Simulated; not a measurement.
A series of calculations on TaH$_{3}$OF$_{4}$

### Relaxation

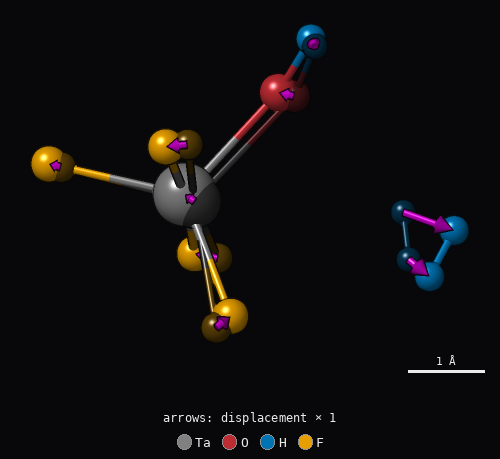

This is a relaxation of TaH$_{3}$OF$_{4}$. The starting structure is drawn faded, the final one solid; purple arrows show the displacements, at their true length. The two geometries are superimposed by the best rigid fit.

A ball-and-stick model, seen at a tilt.

The run was meant to prepare an end point of a later path (reaction) calculation, from a guessed geometry; whether the relaxed structure still is that end point isn't judged here.

These are results of RKS B3LYP-D4/def2-SVP, not measurements.

Input
```yaml
crystal:
  periodic: [false, false, false]
  atoms:
    - { symbol: Ta, position_ang: [0.011816, 0.130396, 0.049618] }
    - { symbol: O, position_ang: [1.97403, 0.118421, 0.189915] }
    - { symbol: H, position_ang: [2.420998, 0.269328, 1.036464] }
    - { symbol: F, position_ang: [-0.04042, 0.482037, 1.915574] }
    - { symbol: F, position_ang: [0.193722, -0.387489, -1.754648] }
    - { symbol: F, position_ang: [-0.732923, 1.784554, -0.368892] }
    - { symbol: F, position_ang: [-1.185593, -1.282823, 0.333737] }
    - { symbol: H, position_ang: [1.1771, -2.558606, 0.698294] }
    - { symbol: H, position_ang: [1.661969, -2.048417, 0.553839] }
basis:
  gaussian: { orbitals: def2-SVP }
hamiltonian:
  xc: b3lyp
  dispersion: d4
relax:
  f_tol: 0.03
  max_steps: 50
```

Launched with:
```bash
dft run input.yaml --threads 4 --pin off --max-ram 5120MiB --backend cpu --events-out ev --progress --plain --runs-dir out
```

> Describe the change and its energy.

The atom that moves furthest after the best rigid fit is H9 (0.74 Å). By element the largest moves are H 0.74 Å, F 0.31 Å, O 0.21 Å, Ta 0.16 Å. Near-neighbour distances that change, for instance: Ta1–H9 2.779 → 3.628 Å, Ta1–H8 3.002 → 3.506 Å, Ta1–O2 1.967 → 1.876 Å, H8–H9 0.719 → 0.760 Å. Bond angles that change, for instance: Ta1–O2–H3 121.4° → 135.6°, O2–Ta1–F7 128.5° → 119.0°, F6–Ta1–F7 116.6° → 124.7°. After 9 geometry steps the energy has fallen by 4.37 kcal/mol. The largest force component goes from 1.6 to 0.0075 eV/Å. Cost: 24 s on 4 threads of Arm Neoverse V1 (shared host), peak memory 0.29 GiB.

Limits of the set-up: the start holds two separate molecules, 2.2 Å apart at their closest, whose relative position is a soft coordinate.

### Relaxation

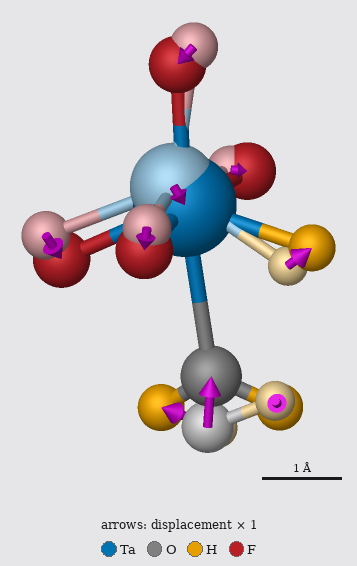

A relaxation of TaH3OF4. The starting structure is drawn faded, the final one solid; purple arrows show the displacements, at their true length. The two geometries are superimposed by the best rigid fit.

The picture is a ball-and-stick view, seen from a free direction.

The run was meant to prepare an end point of a later path (reaction) calculation, from a guessed geometry; whether the relaxed structure still is that end point isn't judged here.

The calculation used RKS B3LYP-D4/def2-SVP. Set-up: no spin polarisation; force threshold 0.03 eV/Å; at most 50 steps.

Question: Which element moves most?

Answer: Hydrogen: up to 0.93 Å, against 0.67 Å for oxygen.

Question: What happened in the run?

Answer: Over 11 geometry steps the energy falls by 15.0 kcal/mol. The largest force component goes from 0.82 to 0.021 eV/Å. The atom that moves furthest after the best rigid fit is an H atom (0.93 Å). Largest moves by element: H 0.93 Å, O 0.67 Å, F 0.45 Å, Ta 0.29 Å. Near-neighbour distances that change, for instance: O–Ta 3.206 → 2.283 Å, H–Ta 3.604 → 2.859 Å, H–Ta 3.064 → 2.932 Å, F–Ta 1.866 → 1.909 Å. New bonds form, among them: O–Ta (3.21 → 2.28 Å). Among the angles between lasting bonds that change: F–Ta–H 124.8° → 139.2°, F–Ta–H 113.6° → 105.9°, F–Ta–F 121.5° → 114.9°.

### Path

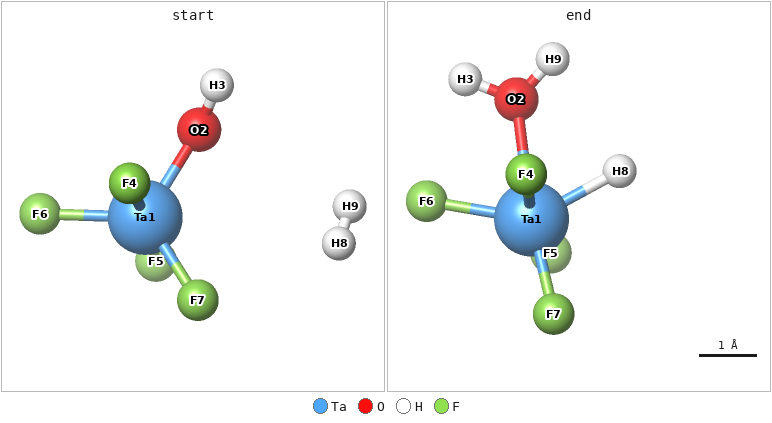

The two relaxed end points of a path for TaH₃OF₄, made up at the start of TaHOF$_{4}$ and H2. Style: ball-and-stick. Shown face on.

The calculation used RKS B3LYP-D4/def2-SVP.

Settings: 5 movable images; climbing image; force threshold 0.05 eV/Å; iteration limit 60.

Start:
```xyz
9

Ta    0.0006    0.2912    0.0282
O     1.8690    0.3020    0.1937
H     2.4965    0.3901    0.9229
F    -0.2500    0.6740    1.8734
F     0.0508   -0.1140   -1.8194
F    -0.8057    1.9337   -0.3709
F    -0.9302   -1.3124    0.3171
H     1.1601   -2.9276    0.7950
H     1.8896   -2.7295    0.7137
```

End:
```xyz
9

Ta   -0.2039   -0.4112    0.1475
O     2.0647   -0.3042    0.3799
H     2.4534    0.5747    0.5196
F    -0.2869   -0.2942    2.0396
F     0.0512   -0.7899   -1.6865
F     0.3660    1.4020   -0.0306
F    -2.0491   -0.6710    0.0225
H     0.4948   -2.0182    0.4324
H     2.5905   -0.9806    0.8295
```

**What barrier does the band find between them, and by what path?**

Forward barrier 130.1 kJ/mol, backward barrier 80.5 kJ/mol, with image 4 at the top; the reaction energy is +49.6 kJ/mol. Breaking: H8–H9 (0.76 → 1.05 at the top → 2.37 Å). Forming: O2–H9 (3.08 → 1.23 at the top → 0.97 Å), Ta1–H8 (3.51 → 1.97 at the top → 1.78 Å). The band converged in 13 iterations. The largest component of the band force went from 38 to 0.031 eV/Å. The climbing image converged on the top of the path. Its vibrational analysis gives one imaginary mode (1243i cm⁻¹), as a transition state must have.

Energies of the converged images:

```csv
image,path (Å),E (kJ/mol)
0,0.00,0.0
1,0.79,3.6
2,1.57,6.2
3,2.36,24.8
4,3.15,130.1
5,3.99,63.4
6,4.84,49.6
```

The geometry at the top of the path:

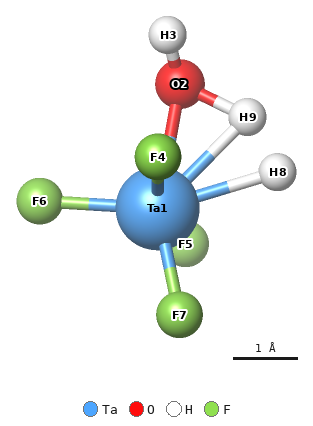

Limits of the set-up: the start holds two separate molecules, 2.7 Å apart at their closest, whose relative position is a soft coordinate.

The run took 2.6 min on 4 threads of Arm Neoverse V1, on a shared host, peak memory 0.3 GiB.
